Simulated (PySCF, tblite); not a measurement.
# C₆H₆: dynamics, then NMR shifts and electronic excitations on frames, part 2 of 2

tblite 0.8.0 and PySCF 2.14.0. Atoms count from 0. Earlier steps stand in the parts before.

### 8 Excited states and response: 625 fs, PBE0/def2-SVPD

What the job is given:

```
{"job": {"kind": "uv", "xc": "PBE0", "basis": "def2-SVPD", "nstates": 5, "ntriplets": 0}, "charge": 0, "multiplicity": 1}
C      1.526500     0.316400     2.655800
C      0.598800     0.286200     1.890200
C     -0.629500    -0.043900     1.197100
C     -1.821900    -0.526300     1.084600
C     -1.420000     0.463700    -0.003100
C     -1.063100    -0.059900    -1.330400
H      2.212800     0.521800     3.436400
H     -2.460000    -1.359300     1.140900
H     -1.761600     1.529700     0.108700
H     -0.047600     0.129500    -1.435800
H     -1.740200     0.398300    -2.036300
H     -1.327800    -1.137100    -1.418200
```

Level: TDDFT PBE0/def2-SVPD, vertical, gas phase, core orbitals frozen in the response.

Log:

```text
coarse grid: 10240 points
cycle   1  E = -231.5404312727  dE =  9.214e-01  |g| = 3.726e-01  |ddm| = 7.755e+00
cycle   2  E = -231.5458680088  dE = -5.437e-03  |g| = 3.505e-01  |ddm| = 2.302e+00
cycle   3  E = -231.5773287452  dE = -3.146e-02  |g| = 6.579e-02  |ddm| = 9.716e-01
cycle   4  E = -231.5780301286  dE = -7.014e-04  |g| = 3.947e-02  |ddm| = 1.795e-01
cycle   5  E = -231.5783767899  dE = -3.467e-04  |g| = 1.502e-02  |ddm| = 7.763e-02
cycle   6  E = -231.5784324773  dE = -5.569e-05  |g| = 2.623e-03  |ddm| = 3.158e-02
cycle   7  E = -231.5784342209  dE = -1.744e-06  |g| = 8.078e-04  |ddm| = 6.387e-03
final grid: 99480 points
cycle   8  E = -231.6159621249  dE = -2.833e-05  |g| = 5.695e-03  |ddm| = 1.352e-01
cycle   9  E = -231.6159607394  dE =  1.386e-06  |g| = 6.244e-03  |ddm| = 2.631e-02
cycle  10  E = -231.6159708065  dE = -1.007e-05  |g| = 1.202e-03  |ddm| = 1.249e-02
cycle  11  E = -231.6159711433  dE = -3.368e-07  |g| = 3.048e-04  |ddm| = 2.813e-03
cycle  12  E = -231.6159711630  dE = -1.978e-08  |g| = 1.302e-04  |ddm| = 7.310e-04
cycle  13  E = -231.6159711669  dE = -3.912e-09  |g| = 4.241e-05  |ddm| = 3.191e-04
cycle  14  E = -231.6159711674  dE = -4.626e-10  |g| = 1.397e-05  |ddm| = 9.638e-05
converged SCF energy = -231.6159711674

Static polarisability (au): isotropic 70.905, principal 50.375 59.336 103.004

Singlet excitations
state   eV       nm        f      main configurations
  1   4.3228    286.8   0.02867   H->L 0.71, H-1->L 0.27
  2   5.2554    235.9   0.10281   H-1->L 0.61, H->L 0.20, H-2->L 0.09
  3   5.6931    217.8   0.00574   H->L+1 0.48, H-2->L 0.44
  4   5.8790    210.9   0.05296   H-2->L 0.43, H->L+1 0.37, H-1->L+1 0.11
  5   6.6046    187.7   0.04085   H-3->L 0.62, H-1->L+1 0.25
```

It took 37 s on 1 thread of Intel Xeon at 2.50GHz, shared host; peak memory 0.72 GiB.

This run: HOMO -6.87 eV, LUMO -1.26 eV; lowest singlet 4.32 eV.

### 9 Nuclear shieldings: 800 fs, PBE0/pcSseg-1

What the job is given:

```
{"job": {"kind": "nmr", "xc": "PBE0", "basis": "pcSseg-1", "pop": false}, "charge": 0, "multiplicity": 1}
C      1.719700     0.727400     1.775100
C      0.628200     0.687200     1.270800
C     -0.642100     0.437100     0.933700
C     -1.805700    -0.154100     1.225300
C     -1.598400     0.314200    -0.205500
C     -1.314400    -0.719000    -1.399400
H      2.655900     0.284500     1.893300
H     -2.318500    -0.601100     2.014300
H     -2.010600     1.203100    -0.491300
H     -0.857700    -1.635600    -1.186600
H     -0.612900    -0.343400    -2.097300
H     -2.197100    -0.847600    -2.040000
```

With the program's defaults for keys left out, this is: GIAO PBE0/pcSseg-1 NMR shielding, non-relativistic, gas phase.

Log:

```text
coarse grid: 10240 points
cycle   1  E = -231.6611154903  dE =  1.018e+00  |g| = 3.695e-01  |ddm| = 3.380e+00
cycle   2  E = -231.6640792715  dE = -2.964e-03  |g| = 3.549e-01  |ddm| = 9.355e-01
cycle   3  E = -231.6950236300  dE = -3.094e-02  |g| = 1.106e-01  |ddm| = 5.027e-01
cycle   4  E = -231.6980472387  dE = -3.024e-03  |g| = 3.756e-02  |ddm| = 1.641e-01
cycle   5  E = -231.6983997541  dE = -3.525e-04  |g| = 1.146e-02  |ddm| = 4.828e-02
cycle   6  E = -231.6984259294  dE = -2.618e-05  |g| = 5.385e-03  |ddm| = 1.339e-02
cycle   7  E = -231.6984330087  dE = -7.079e-06  |g| = 1.430e-03  |ddm| = 5.190e-03
final grid: 99480 points
cycle   8  E = -231.7373157133  dE = -2.643e-05  |g| = 6.749e-03  |ddm| = 4.818e-02
cycle   9  E = -231.7373095869  dE =  6.126e-06  |g| = 8.502e-03  |ddm| = 1.581e-02
cycle  10  E = -231.7373257631  dE = -1.618e-05  |g| = 2.364e-03  |ddm| = 9.300e-03
cycle  11  E = -231.7373271586  dE = -1.396e-06  |g| = 3.595e-04  |ddm| = 2.267e-03
cycle  12  E = -231.7373271877  dE = -2.910e-08  |g| = 1.433e-04  |ddm| = 5.174e-04
cycle  13  E = -231.7373271921  dE = -4.419e-09  |g| = 7.518e-05  |ddm| = 2.048e-04
cycle  14  E = -231.7373271937  dE = -1.525e-09  |g| = 1.152e-05  |ddm| = 9.326e-05
cycle  15  E = -231.7373271937  dE = -3.212e-11  |g| = 3.533e-06  |ddm| = 1.513e-05
converged SCF energy = -231.7373271937

GIAO shielding tensors (ppm)
atom      isotropic    diamagn.    paramagn.     s11        s22        s33       span
  0 C       67.764     275.150    -207.386    -10.323     39.384    174.232    184.555
  1 C       96.959     251.944    -154.985    -13.802     -1.801    306.480    320.282
  2 C       62.650     252.354    -189.704    -85.818     84.727    189.040    274.859
  3 C       38.979     259.564    -220.585   -139.812     70.999    185.751    325.563
  4 C      162.580     247.490     -84.910    119.432    143.264    225.044    105.612
  5 C      169.214     245.352     -76.138    143.464    161.348    202.830     59.366
  6 H       26.681      34.167      -7.486     21.918     25.359     32.765     10.848
  7 H       23.221      34.132     -10.911     15.217     25.828     28.618     13.401
  8 H       31.023      31.953      -0.930     24.650     28.553     39.865     15.215
  9 H       32.353      30.804       1.549     29.108     29.470     38.480      9.372
 10 H       31.121      31.447      -0.326     27.243     29.271     36.849      9.605
 11 H       30.181      27.380       2.801     26.154     27.576     36.812     10.658
```

Run time: 27 s. Hardware: 1 thread of Intel Xeon at 2.50GHz, shared host; peak memory 0.63 GiB.

Key values: δ C3 147.9, C2 124.3, C0 119.2, C1 90.0, H7 8.50, H6 5.04 ppm.

### 10 TDDFT and polarisability: 800 fs, PBE0/def2-SVPD

Same as in step 9 but for these lines:

```diff
@@ -1,2 +1,2 @@
-{"job": {"kind": "nmr", "xc": "PBE0", "basis": "pcSseg-1", "pop": false}, "charge": 0, "multiplicity": 1}
+{"job": {"kind": "uv", "xc": "PBE0", "basis": "def2-SVPD", "nstates": 5, "ntriplets": 0}, "charge": 0, "multiplicity": 1}
 C      1.719700     0.727400     1.775100
```

With the program's defaults for keys left out, this is: TDDFT PBE0/def2-SVPD, vertical, gas phase, core orbitals frozen in the response.

Log:

```text
coarse grid: 10240 points
cycle   1  E = -231.5336198935  dE =  9.640e-01  |g| = 3.506e-01  |ddm| = 7.991e+00
cycle   2  E = -231.5359659873  dE = -2.346e-03  |g| = 3.387e-01  |ddm| = 1.991e+00
cycle   3  E = -231.5652470662  dE = -2.928e-02  |g| = 1.088e-01  |ddm| = 9.815e-01
cycle   4  E = -231.5682178381  dE = -2.971e-03  |g| = 3.804e-02  |ddm| = 2.888e-01
cycle   5  E = -231.5685893352  dE = -3.715e-04  |g| = 1.079e-02  |ddm| = 8.228e-02
cycle   6  E = -231.5686129046  dE = -2.357e-05  |g| = 5.168e-03  |ddm| = 3.062e-02
cycle   7  E = -231.5686196620  dE = -6.757e-06  |g| = 1.352e-03  |ddm| = 9.067e-03
final grid: 99480 points
cycle   8  E = -231.6069193597  dE = -2.485e-05  |g| = 6.438e-03  |ddm| = 9.100e-02
cycle   9  E = -231.6069135871  dE =  5.773e-06  |g| = 8.139e-03  |ddm| = 3.093e-02
cycle  10  E = -231.6069289122  dE = -1.533e-05  |g| = 2.221e-03  |ddm| = 1.662e-02
cycle  11  E = -231.6069301746  dE = -1.262e-06  |g| = 3.413e-04  |ddm| = 3.643e-03
cycle  12  E = -231.6069302027  dE = -2.809e-08  |g| = 1.231e-04  |ddm| = 1.043e-03
cycle  13  E = -231.6069302059  dE = -3.190e-09  |g| = 6.842e-05  |ddm| = 3.432e-04
cycle  14  E = -231.6069302072  dE = -1.294e-09  |g| = 1.201e-05  |ddm| = 1.517e-04
cycle  15  E = -231.6069302073  dE = -3.712e-11  |g| = 3.372e-06  |ddm| = 3.345e-05
converged SCF energy = -231.6069302073

Static polarisability (au): isotropic 72.442, principal 49.080 61.637 106.609

Singlet excitations
state   eV       nm        f      main configurations
  1   4.1802    296.6   0.01022   H-1->L 0.87, H->L 0.11
  2   4.6963    264.0   0.18086   H->L 0.78, H-1->L 0.12
  3   5.7943    214.0   0.00223   H-2->L 0.60, H->L+1 0.34
  4   5.8404    212.3   0.00943   H->L+1 0.58, H-2->L 0.37
  5   6.4571    192.0   0.01627   H-3->L 0.77, H-1->L+1 0.18
```

It took 35 s on 1 thread of Intel Xeon at 2.50GHz, shared host; peak memory 0.72 GiB.

In short: HOMO -6.85 eV, LUMO -1.64 eV; lowest singlet 4.18 eV.

### 11 NMR shieldings: 1000 fs, PBE0/pcSseg-1

What the job is given:

```
{"job": {"kind": "nmr", "xc": "PBE0", "basis": "pcSseg-1", "pop": false}, "charge": 0, "multiplicity": 1}
C      1.606300     0.301400     2.499900
C      0.614900     0.267800     1.799100
C     -0.553700     0.290200     1.131700
C     -1.834700    -0.101200     1.157400
C     -1.204900    -0.263200    -0.182800
C     -1.106300    -1.711300    -0.717700
H      2.482600     0.411000     3.068100
H     -2.755900    -0.343300     1.641300
H     -1.534700     0.537300    -0.955000
H     -0.574300    -2.215800     0.174200
H     -0.585500    -1.691700    -1.613000
H     -2.078900    -2.046300    -1.076000
```

Level: GIAO PBE0/pcSseg-1 NMR shielding, non-relativistic, gas phase.

Log:

```text
coarse grid: 10240 points
cycle   1  E = -231.6690166734  dE =  8.908e-01  |g| = 3.508e-01  |ddm| = 3.278e+00
cycle   2  E = -231.6749746184  dE = -5.958e-03  |g| = 3.252e-01  |ddm| = 8.168e-01
cycle   3  E = -231.7023445410  dE = -2.737e-02  |g| = 6.864e-02  |ddm| = 3.732e-01
cycle   4  E = -231.7031787311  dE = -8.342e-04  |g| = 3.815e-02  |ddm| = 1.025e-01
cycle   5  E = -231.7035142956  dE = -3.356e-04  |g| = 1.161e-02  |ddm| = 4.319e-02
cycle   6  E = -231.7035480536  dE = -3.376e-05  |g| = 2.339e-03  |ddm| = 1.452e-02
cycle   7  E = -231.7035491800  dE = -1.126e-06  |g| = 1.029e-03  |ddm| = 3.056e-03
final grid: 99480 points
cycle   8  E = -231.7419014257  dE = -2.252e-05  |g| = 6.073e-03  |ddm| = 5.550e-02
cycle   9  E = -231.7418894350  dE =  1.199e-05  |g| = 8.969e-03  |ddm| = 1.424e-02
cycle  10  E = -231.7419096392  dE = -2.020e-05  |g| = 2.796e-03  |ddm| = 9.081e-03
cycle  11  E = -231.7419116965  dE = -2.057e-06  |g| = 2.324e-04  |ddm| = 2.170e-03
cycle  12  E = -231.7419117061  dE = -9.646e-09  |g| = 1.273e-04  |ddm| = 3.528e-04
cycle  13  E = -231.7419117099  dE = -3.767e-09  |g| = 5.110e-05  |ddm| = 1.678e-04
cycle  14  E = -231.7419117105  dE = -6.279e-10  |g| = 1.243e-05  |ddm| = 5.737e-05
converged SCF energy = -231.7419117105

GIAO shielding tensors (ppm)
atom      isotropic    diamagn.    paramagn.     s11        s22        s33       span
  0 C       72.398     259.034    -186.637     27.228     30.404    159.562    132.334
  1 C      108.175     248.001    -139.826     -0.458     15.628    309.354    309.811
  2 C       65.210     250.234    -185.025    -62.631     74.467    183.794    246.425
  3 C       29.978     260.960    -230.982   -111.586     26.045    175.476    287.062
  4 C      153.202     242.055     -88.853    104.065    131.972    223.567    119.502
  5 C      159.767     248.965     -89.197    141.094    148.248    189.960     48.866
  6 H       27.149      33.515      -6.365     23.764     24.872     32.812      9.049
  7 H       23.200      33.324     -10.125     18.632     25.344     25.623      6.992
  8 H       27.982      28.086      -0.104     21.951     25.853     36.143     14.191
  9 H       29.335      27.062       2.274     24.980     28.803     34.224      9.244
 10 H       30.972      31.793      -0.822     27.193     29.164     36.558      9.365
 11 H       29.789      28.199       1.591     25.895     28.436     35.036      9.141
```

It took 24 s on 1 thread of Intel Xeon at 2.50GHz, shared host; peak memory 0.63 GiB.

Key values: δ C3 156.9, C2 121.7, C0 114.5, C1 78.8, H7 8.52, H6 4.57 ppm.

### 12 Excited states and response: 1000 fs, PBE0/def2-SVPD

Same as in step 11 but for these lines:

```diff
@@ -1,2 +1,2 @@
-{"job": {"kind": "nmr", "xc": "PBE0", "basis": "pcSseg-1", "pop": false}, "charge": 0, "multiplicity": 1}
+{"job": {"kind": "uv", "xc": "PBE0", "basis": "def2-SVPD", "nstates": 5, "ntriplets": 0}, "charge": 0, "multiplicity": 1}
 C      1.606300     0.301400     2.499900
```

Level: TDDFT PBE0/def2-SVPD, vertical, gas phase, core orbitals frozen in the response.

Log:

```text
coarse grid: 10240 points
cycle   1  E = -231.5434000002  dE =  8.355e-01  |g| = 3.334e-01  |ddm| = 9.430e+00
cycle   2  E = -231.5485534835  dE = -5.153e-03  |g| = 3.103e-01  |ddm| = 2.103e+00
cycle   3  E = -231.5745355159  dE = -2.598e-02  |g| = 6.851e-02  |ddm| = 6.701e-01
cycle   4  E = -231.5753676245  dE = -8.321e-04  |g| = 3.936e-02  |ddm| = 2.041e-01
cycle   5  E = -231.5757321819  dE = -3.646e-04  |g| = 1.128e-02  |ddm| = 8.423e-02
cycle   6  E = -231.5757646937  dE = -3.251e-05  |g| = 2.428e-03  |ddm| = 3.379e-02
cycle   7  E = -231.5757659017  dE = -1.208e-06  |g| = 1.143e-03  |ddm| = 5.727e-03
final grid: 99480 points
cycle   8  E = -231.6135353852  dE = -2.204e-05  |g| = 6.012e-03  |ddm| = 1.148e-01
cycle   9  E = -231.6135200154  dE =  1.537e-05  |g| = 9.505e-03  |ddm| = 3.260e-02
cycle  10  E = -231.6135439342  dE = -2.392e-05  |g| = 2.653e-03  |ddm| = 1.820e-02
cycle  11  E = -231.6135458403  dE = -1.906e-06  |g| = 2.320e-04  |ddm| = 4.052e-03
cycle  12  E = -231.6135458504  dE = -1.013e-08  |g| = 1.271e-04  |ddm| = 7.031e-04
cycle  13  E = -231.6135458542  dE = -3.812e-09  |g| = 5.243e-05  |ddm| = 3.075e-04
cycle  14  E = -231.6135458549  dE = -6.777e-10  |g| = 1.269e-05  |ddm| = 1.313e-04
converged SCF energy = -231.6135458549

Static polarisability (au): isotropic 74.498, principal 52.422 59.230 111.841

Singlet excitations
state   eV       nm        f      main configurations
  1   4.2212    293.7   0.01957   H-1->L 0.69, H->L 0.27
  2   4.6539    266.4   0.11381   H->L 0.59, H-1->L 0.29
  3   5.5530    223.3   0.01332   H-2->L 0.95
  4   5.5773    222.3   0.01594   H->L+1 0.92
  5   6.4014    193.7   0.02456   H-3->L 0.73, H-1->L+1 0.18
```

Wall time 37 s (1 thread of Intel Xeon at 2.50GHz, shared host); peak memory 0.72 GiB.

This run: HOMO -6.76 eV, LUMO -1.50 eV; lowest singlet 4.22 eV.

### 13 Side by side: NMR shifts

Shifts (ppm) of some atoms, chosen among heavy atoms and hydrogens apart, with basis size and wall time:

| frame | C3 | C2 | C0 | C5 | C4 | H9 | H8 | functions | time |
| --- | --- | --- | --- | --- | --- | --- | --- | --- | --- |
| 250 fs | 144.6 | 117.3 | 109.2 | 16.9 | 16.1 | 2.17 | 2.04 | 132 | 30 s |
| 425 fs | 127.5 | 116.8 | 112.0 | 33.7 | 19.7 | 2.99 | 2.22 | 132 | 18 s |
| 625 fs | 131.6 | 129.2 | 107.0 | 20.1 | 13.5 | 0.53 | 2.23 | 132 | 27 s |
| 800 fs | 147.9 | 124.3 | 119.2 | 17.7 | 24.3 | -0.64 | 0.69 | 132 | 27 s |
| 1000 fs | 156.9 | 121.7 | 114.5 | 27.2 | 33.7 | 2.38 | 3.73 | 132 | 24 s |

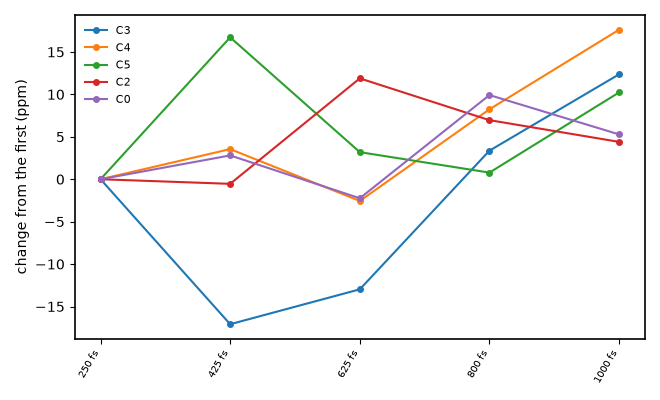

How five of the tabulated atoms move from run to run.

### 14 Comparing the runs: electronic excitations

Excitations and ground-state properties, with basis size and wall time:

| frame | lowest singlet (eV) | brightest (eV) | f | gap (eV) | α (Å³) | μ (D) | functions | time |
| --- | --- | --- | --- | --- | --- | --- | --- | --- |
| 250 fs | 4.12 | 4.73 | 0.169 | 5.30 | 10.98 | 0.47 | 168 | 37 s |
| 425 fs | 4.37 | 6.55 | 0.271 | 5.87 | 10.98 | 0.18 | 168 | 27 s |
| 625 fs | 4.32 | 5.26 | 0.103 | 5.61 | 10.51 | 0.42 | 168 | 37 s |
| 800 fs | 4.18 | 4.70 | 0.181 | 5.21 | 10.73 | 0.95 | 168 | 35 s |
| 1000 fs | 4.22 | 4.65 | 0.114 | 5.26 | 11.04 | 0.81 | 168 | 37 s |

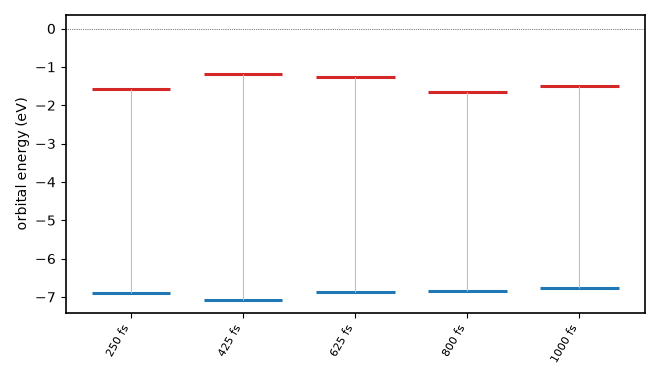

HOMO (blue) and LUMO (red) run by run.

### 15 Summary of results

This closing draws on all 2 parts.

| quantity | value |
| --- | --- |
| thermostat | 600 K |
| mean temperature, second half | 573 K |
| mean potential energy above the minimum | 0.76 eV |
| ¹³C shifts against TMS (PBE0/pcSseg-1, 250 fs) | 144.6, 117.3, 109.2, 81.3, 16.9, 16.1 ppm |
| ¹H shifts against TMS (PBE0/pcSseg-1, 250 fs) | 8.50, 3.78, 2.17, 2.04, 1.66, 1.20 ppm |
| lowest singlet (PBE0/def2-SVPD, 250 fs) | 4.12 eV (301 nm), f = 0.005 |
| brightest single state of those computed | state 2, 4.73 eV, f = 0.169 |
| range of the shift of C3 | 127.5 to 156.9 ppm |
| range of the lowest singlet | 4.12 to 4.37 eV |

In the second half the potential energy averages 0.76 eV above the minimum; equipartition over 30 harmonic modes at 600 K would give 0.78 eV. With 12 atoms the temperature swings widely (359 to 965 K). Shifts at one fixed geometry are not the observed spectrum, which averages over the motion. In the first frame run (250 fs): The largest span, 299 ppm, is at C1, where the paramagnetic term is -150 ppm. The lowest singlet, at 4.12 eV, is HOMO−1→LUMO 0.90, HOMO→LUMO 0.08 and is weak; of the 5 states computed, the strongest absorption comes from state 2 at 4.73 eV. In ppm, C3 moves most: its shift spreads over 29.5 ppm, from 127.5 (425 fs) to 156.9 (1000 fs). The lowest singlet runs from 4.12 eV (250 fs) to 4.37 eV (425 fs), while the orbital gap spans 5.21 to 5.87 eV. The lowest state need not be the same one in every run. The runs solved for a few states only, so the brightest column depends on that window.
